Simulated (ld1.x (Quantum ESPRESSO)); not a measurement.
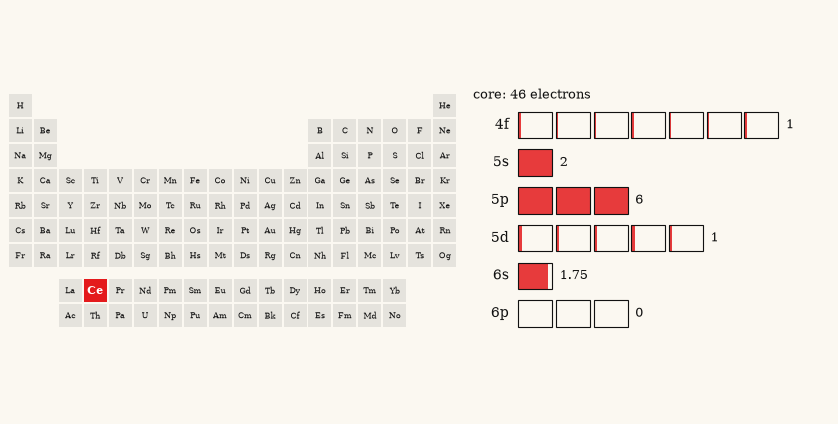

Figure 1. Left, the place of cerium in the periodic table; right, the valence shells of the reference configuration: a box for each of the 2l + 1 orbitals, shaded by the share of the shell that is filled, with the electron count at the right.

**Ce: pseudopotential generation (part 1 of 2)**

Cerium (Ce, Z = 58), core [Kr] 4d10, reference valence 4f1 5s2 5p6 5d1 6s1.75 6p0 (an ion of charge +0.25), valence charge 12. Computed at this level: PAW potential, PW91, non-relativistic, made with ld1.x (Quantum ESPRESSO) 7.5.

## Input
```
 &input
   title='Ce', zed=58., rel=0, dft='PW91', iswitch=3,
   config='[Xe] 4f1 5d1 6s1.75 6p0',
   nld=4, rlderiv=3.85, eminld=-5.0, emaxld=5.0, deld=0.02
 /
 &inputp
   pseudotype=3, lpaw=.true., tm=.true., lloc=-1, rcloc=2.35,
   nlcc=.true., new_core_ps=.true.,
   which_augfun='PSQ', rmatch_augfun_nc=.true.,
   file_pseudopw='Ce.UPF', file_wfcaegen='ae.wfc', file_wfcncgen='nc.wfc', file_beta='beta', file_chi='chi', file_wfcusgen='us.wfc'
 /
8
5S  1  0   2.00   0.00  2.05  2.85  0.0
6S  2  0   1.75   0.00  2.05  2.85  0.0
5P  2  1   6.00   0.00  3.20  3.55  0.0
6P  3  1   0.00   0.00  3.20  3.55  0.0
5D  3  2   1.00   0.00  1.80  2.35  0.0
5D  3  2   0.00   1.00  1.80  2.35  0.0
4F  4  3   1.00   0.00  1.70  1.80  0.0
4F  4  3   0.00   0.85  1.70  1.80  0.0
 &test
   configts(1)='4f1 5s2 5p6 5d1 6s1.75 6p0'
 /
```

## Input of the test run
```
 &input
   title='Ce', zed=58., rel=0, dft='PW91', iswitch=2,
   config='[Xe] 4f1 5d1 6s1.75 6p0'
 /
 &test
   file_pseudo='Ce.UPF', nconf=8,
   configts(1)='4f1 5s2 5p6 5d1 6s1.75 6p0',
   configts(2)='4f1 5s2 5p6 5d1 6s2 6p0',
   configts(3)='4f1 5s2 5p6 5d1 6s1 6p0',
   configts(4)='4f1 5s2 5p6 5d1 6s0 6p0',
   configts(5)='4f1 5s2 5p5 5d1 6s2 6p0',
   configts(6)='4f0 5s2 5p6 5d0 6s0 6p0',
   configts(7)='4f1 5s2 5p6 5d1 6s1 6p1',
   configts(8)='4f2 5s2 5p6 5d0 6s1 6p0'
 /
```

Hardware: 1 CPU thread, shared host.

Launched with:
```bash
ld1.x < Ce.in > Ce.out
```

## Output
```
     Program LD1 v.7.5
     --------------------------- All-electron run ----------------------------

     Ce

     atomic number is 58.00
     dft =PW91   lsd =0 sic =0 latt =0  beta=0.20 tr2=1.0E-14
     Exchange-correlation= PW91
                           (   1   4   2   2   0   0   0)
     mesh =1255 r(mesh) = 100.94310 a.u. xmin = -7.00 dx = 0.01250
     1 Ry =  13.60569312 eV

     n l     nl                  e(Ry)          e(Ha)          e(eV)
     1 0     1S 1( 2.00)     -2815.3956     -1407.6978    -38305.4082
     2 0     2S 1( 2.00)      -437.8509      -218.9254     -5957.2644
     2 1     2P 1( 6.00)      -414.1579      -207.0789     -5634.9051
     3 0     3S 1( 2.00)       -94.2704       -47.1352     -1282.6135
     3 1     3P 1( 6.00)       -84.0247       -42.0124     -1143.2144
     4 0     4S 1( 2.00)       -19.0191        -9.5095      -258.7680
     4 1     4P 1( 6.00)       -15.1956        -7.5978      -206.7464
     3 2     3D 1(10.00)       -64.9332       -32.4666      -883.4618
     5 0     5S 1( 2.00)        -2.8342        -1.4171       -38.5619
     5 1     5P 1( 6.00)        -1.7956        -0.8978       -24.4306
     4 2     4D 1(10.00)        -8.4895        -4.2448      -115.5059
     4 3     4F 1( 1.00)        -0.7592        -0.3796       -10.3296
     5 2     5D 1( 1.00)        -0.3687        -0.1844        -5.0165
     6 0     6S 1( 1.75)        -0.3416        -0.1708        -4.6476
     6 1     6P 1( 0.00)        -0.1780        -0.0890        -2.4224

     final scf error:  5.7E-15 reached in  34 iterations

     Etot =  -17140.521296 Ry,   -8570.260648 Ha, -233208.672717 eV

     Ekin =   17134.743057 Ry,    8567.371528 Ha,  233130.055769 eV
     Encl =  -40567.834193 Ry,  -20283.917096 Ha, -551953.502689 eV
     Eh   =    6699.162163 Ry,    3349.581081 Ha,   91146.744569 eV
     Exc  =    -406.592322 Ry,    -203.296161 Ha,   -5531.970365 eV

     normalization and overlap integrals

     s(1S/1S) =  1.000000  <r> =   0.0262  <r2> =    0.0009  r(max) =   0.0175
     s(2S/2S) =  1.000000  <r> =   0.1121  <r2> =    0.0147  r(max) =   0.0956
     s(2P/2P) =  1.000000  <r> =   0.0953  <r2> =    0.0110  r(max) =   0.0744
     s(3S/3S) =  1.000000  <r> =   0.2935  <r2> =    0.0982  r(max) =   0.2697
     s(3P/3P) =  1.000000  <r> =   0.2833  <r2> =    0.0929  r(max) =   0.2565
     s(4S/4S) =  1.000000  <r> =   0.6678  <r2> =    0.5026  r(max) =   0.6232
     s(4P/4P) =  1.000000  <r> =   0.6880  <r2> =    0.5375  r(max) =   0.6310
     s(3D/3D) =  1.000000  <r> =   0.2542  <r2> =    0.0760  r(max) =   0.2074
     s(5S/5S) =  1.000000  <r> =   1.5886  <r2> =    2.8330  r(max) =   1.4399
     s(5P/5P) =  1.000000  <r> =   1.7829  <r2> =    3.5989  r(max) =   1.5715
     s(4D/4D) =  1.000000  <r> =   0.7412  <r2> =    0.6363  r(max) =   0.6470
     s(4F/4F) =  1.000000  <r> =   1.0284  <r2> =    1.3701  r(max) =   0.6887
     s(5D/5D) =  1.000000  <r> =   2.7634  <r2> =    9.1144  r(max) =   2.0950
     s(6S/6S) =  1.000000  <r> =   4.4274  <r2> =   22.1052  r(max) =   3.8654
     s(6P/6P) =  1.000000  <r> =   5.6449  <r2> =   36.1737  r(max) =   4.7806

     ------------------------ End of All-electron run ------------------------

     --------------------- Generating PAW atomic setup --------------------

      Generating local potential from pseudized AE potential:
      Matching radius rcloc =   2.3500

      Local pseudo, rcloc= 2.374 Estimated cut-off energy=     4.41 Ry

      Computing core charge for nlcc:

       r > 1.11 : true rho core
      Core charge pseudized with two Bessel functions
      Integrated core pseudo-charge :  21.98
      Wfc-us  5S rcutus= 2.828  Estimated cut-off energy=     7.12 Ry
      Wfc-us  6S rcutus= 2.828  Estimated cut-off energy=    14.48 Ry
      Wfc-us  5P rcutus= 3.542  Estimated cut-off energy=     7.12 Ry
      Wfc-us  6P rcutus= 3.542  Estimated cut-off energy=    13.34 Ry
      Wfc-us  5D rcutus= 2.374  Estimated cut-off energy=    19.97 Ry
      Wfc-us  5D rcutus= 2.374  Estimated cut-off energy=    24.69 Ry
      Wfc-us  4F rcutus= 1.803  Estimated cut-off energy=    49.31 Ry
      Wfc-us  4F rcutus= 1.803  Estimated cut-off energy=    84.09 Ry

     Required augmentation: PSQ   radius:    3.550000

     Q pseudized with Bessel functions
     Expected ecutrho=     207.6643 due to l1=  3   l2=  3

     Estimated PAW energy = -468.741762 Ryd

     The PAW screened D coefficients
     3.51349     3.10007     0.00000     0.00000     0.00000     0.00000
     0.00000     0.00000
     3.10007     2.03092     0.00000     0.00000     0.00000     0.00000
     0.00000     0.00000
     0.00000     0.00000    -0.91628     0.96261     0.00000     0.00000
     0.00000     0.00000
     0.00000     0.00000     0.96261     1.24016     0.00000     0.00000
     0.00000     0.00000
     0.00000     0.00000     0.00000     0.00000     0.15987     0.14043
     0.00000     0.00000
     0.00000     0.00000     0.00000     0.00000     0.14043     0.13595
     0.00000     0.00000
     0.00000     0.00000     0.00000     0.00000     0.00000     0.00000
    -2.09500    -2.37546
     0.00000     0.00000     0.00000     0.00000     0.00000     0.00000
    -2.37546    -9.03752

     The PAW descreened D coefficients (US)
     0.71384    -0.22236     0.00000     0.00000     0.00000     0.00000
     0.00000     0.00000
    -0.22236    -0.79390     0.00000     0.00000     0.00000     0.00000
     0.00000     0.00000
     0.00000     0.00000     2.57811    -0.30378     0.00000     0.00000
     0.00000     0.00000
     0.00000     0.00000    -0.30378    -2.81041     0.00000     0.00000
     0.00000     0.00000
     0.00000     0.00000     0.00000     0.00000     0.10536     0.09334
     0.00000     0.00000
     0.00000     0.00000     0.00000     0.00000     0.09334     0.09250
     0.00000     0.00000
     0.00000     0.00000     0.00000     0.00000     0.00000     0.00000
     3.92343    -0.61305
     0.00000     0.00000     0.00000     0.00000     0.00000     0.00000
    -0.61305   -11.73086

     ------------------- End of pseudopotential generation -------------------

     --------------------------- All-electron run ----------------------------

     Ce

     atomic number is 58.00
     dft = SLA  PW   GGX  GGC   lsd =0 sic =0 latt =0  beta=0.20 tr2=1.0E-14
     Exchange-correlation=  SLA  PW   GGX  GGC
                           (   1   4   2   2   0   0   0)
     mesh =1255 r(mesh) = 100.94310 a.u. xmin = -7.00 dx = 0.01250
     1 Ry =  13.60569312 eV

     n l     nl                  e(Ry)          e(Ha)          e(eV)
     1 0     1S 1( 2.00)     -2815.3956     -1407.6978    -38305.4082
     2 0     2S 1( 2.00)      -437.8509      -218.9254     -5957.2644
     2 1     2P 1( 6.00)      -414.1579      -207.0789     -5634.9051
     3 0     3S 1( 2.00)       -94.2704       -47.1352     -1282.6135
     3 1     3P 1( 6.00)       -84.0247       -42.0124     -1143.2144
     4 0     4S 1( 2.00)       -19.0191        -9.5095      -258.7680
     4 1     4P 1( 6.00)       -15.1956        -7.5978      -206.7464
     3 2     3D 1(10.00)       -64.9332       -32.4666      -883.4618
     5 0     5S 1( 2.00)        -2.8342        -1.4171       -38.5619
     5 1     5P 1( 6.00)        -1.7956        -0.8978       -24.4306
     4 2     4D 1(10.00)        -8.4895        -4.2448      -115.5059
     4 3     4F 1( 1.00)        -0.7592        -0.3796       -10.3296
     5 2     5D 1( 1.00)        -0.3687        -0.1844        -5.0165
     6 0     6S 1( 1.75)        -0.3416        -0.1708        -4.6476
     6 1     6P 1( 0.00)        -0.1780        -0.0890        -2.4224

     final scf error:  5.7E-15 reached in  34 iterations

     Etot =  -17140.521296 Ry,   -8570.260648 Ha, -233208.672717 eV

     Ekin =   17134.743057 Ry,    8567.371528 Ha,  233130.055769 eV
     Encl =  -40567.834193 Ry,  -20283.917096 Ha, -551953.502689 eV
     Eh   =    6699.162163 Ry,    3349.581081 Ha,   91146.744569 eV
     Exc  =    -406.592322 Ry,    -203.296161 Ha,   -5531.970365 eV

     normalization and overlap integrals

     s(1S/1S) =  1.000000  <r> =   0.0262  <r2> =    0.0009  r(max) =   0.0175
     s(2S/2S) =  1.000000  <r> =   0.1121  <r2> =    0.0147  r(max) =   0.0956
     s(2P/2P) =  1.000000  <r> =   0.0953  <r2> =    0.0110  r(max) =   0.0744
     s(3S/3S) =  1.000000  <r> =   0.2935  <r2> =    0.0982  r(max) =   0.2697
     s(3P/3P) =  1.000000  <r> =   0.2833  <r2> =    0.0929  r(max) =   0.2565
     s(4S/4S) =  1.000000  <r> =   0.6678  <r2> =    0.5026  r(max) =   0.6232
     s(4P/4P) =  1.000000  <r> =   0.6880  <r2> =    0.5375  r(max) =   0.6310
     s(3D/3D) =  1.000000  <r> =   0.2542  <r2> =    0.0760  r(max) =   0.2074
     s(5S/5S) =  1.000000  <r> =   1.5886  <r2> =    2.8330  r(max) =   1.4399
     s(5P/5P) =  1.000000  <r> =   1.7829  <r2> =    3.5989  r(max) =   1.5715
     s(4D/4D) =  1.000000  <r> =   0.7412  <r2> =    0.6363  r(max) =   0.6470
     s(4F/4F) =  1.000000  <r> =   1.0284  <r2> =    1.3701  r(max) =   0.6887
     s(5D/5D) =  1.000000  <r> =   2.7634  <r2> =    9.1144  r(max) =   2.0950
     s(6S/6S) =  1.000000  <r> =   4.4274  <r2> =   22.1052  r(max) =   3.8654
     s(6P/6P) =  1.000000  <r> =   5.6449  <r2> =   36.1737  r(max) =   4.7806

     ------------------------ End of All-electron run ------------------------

     Computing logarithmic derivative in   3.84136
     Computing logarithmic derivative in   3.84136
     Computing the partial wave expansion
     R is outside the sphere for l=    0 j= 0.00
     R is outside the sphere for l=    0 j= 0.00
     R is outside the sphere for l=    1 j= 0.00
     R is outside the sphere for l=    1 j= 0.00
     R is outside the sphere for l=    2 j= 0.00
     R is outside the sphere for l=    2 j= 0.00
     R is outside the sphere for l=    3 j= 0.00
     R is outside the sphere for l=    3 j= 0.00

     ---------------------- Testing the pseudopotential ----------------------

     Ce

     atomic number is 58.00   valence charge is 12.00
     dft = SLA  PW   GGX  GGC   lsd =0 sic =0 latt =0  beta=0.20 tr2=1.0E-14
     mesh =1255 r(mesh) = 100.94310 xmin = -7.00 dx = 0.01250

     n l     nl             e AE (Ry)        e PS (Ry)    De AE-PS (Ry)
     4 3     4F   1( 1.00)       -0.75921       -0.75921       -0.00000
     1 0     5S   1( 2.00)       -2.83425       -2.83425       -0.00000
     2 1     5P   1( 6.00)       -1.79561       -1.79561        0.00000
     3 2     5D   1( 1.00)       -0.36870       -0.36870        0.00000
     2 0     6S   1( 1.75)       -0.34160       -0.34160       -0.00000
     3 1     6P   1( 0.00)       -0.17804       -0.17804        0.00000

     eps = 2.4E-15  iter =  1

     Etot =  -17140.521296 Ry,   -8570.260648 Ha, -233208.672717 eV
     Etotps =  -468.741762 Ry,    -234.370881 Ha,   -6377.556568 eV

     Ekin =     135.165856 Ry,      67.582928 Ha,    1839.025162 eV
     Encl =    -258.245147 Ry,    -129.122574 Ha,   -3513.604223 eV
     Ehrt =      60.929851 Ry,      30.464926 Ha,     828.992859 eV
     Ecxc =    -406.592323 Ry,    -203.296161 Ha,   -5531.970366 eV
     (Ecc =     -62.754096 Ry,     -31.377048 Ha,    -853.812976 eV)

     ---------------------- End of pseudopotential test ----------------------
```

## Output of the test run (extracts)
```
     ---------------------- Testing the pseudopotential ----------------------

     Ce

     atomic number is 58.00   valence charge is 12.00
     dft =SLA  PW   GGX  GGC   lsd =0 sic =0 latt =0  beta=0.20 tr2=1.0E-14
     mesh =1255 r(mesh) = 100.94310 xmin = -7.00 dx = 0.01250

     n l     nl             e AE (Ry)        e PS (Ry)    De AE-PS (Ry)
     4 3     4F   1( 1.00)       -0.75921       -0.75921        0.00000
     1 0     5S   1( 2.00)       -2.83425       -2.83425        0.00000
     2 1     5P   1( 6.00)       -1.79561       -1.79561        0.00000
     3 2     5D   1( 1.00)       -0.36870       -0.36870        0.00000
     2 0     6S   1( 1.75)       -0.34160       -0.34160        0.00000
     3 1     6P   1( 0.00)       -0.17804       -0.17804        0.00000

     eps = 7.8E-15  iter =  1

     Etot =  -17140.521295 Ry,   -8570.260648 Ha, -233208.672711 eV
     Etotps =  -468.741762 Ry,    -234.370881 Ha,   -6377.556568 eV

     Ekin =     135.165856 Ry,      67.582928 Ha,    1839.025155 eV
     Encl =    -258.245147 Ry,    -129.122573 Ha,   -3513.604215 eV
     Ehrt =      60.929851 Ry,      30.464926 Ha,     828.992858 eV
     Ecxc =    -406.592322 Ry,    -203.296161 Ha,   -5531.970366 eV
     (Ecc =     -62.754096 Ry,     -31.377048 Ha,    -853.812976 eV)

     ---------------------- End of pseudopotential test ----------------------
```

(Continued in part 2.) Outcome of the run: generated, but the overlap operator is not positive, so unusable.

The run behind this took 5.5 s of wall time on one thread (processor not recorded).
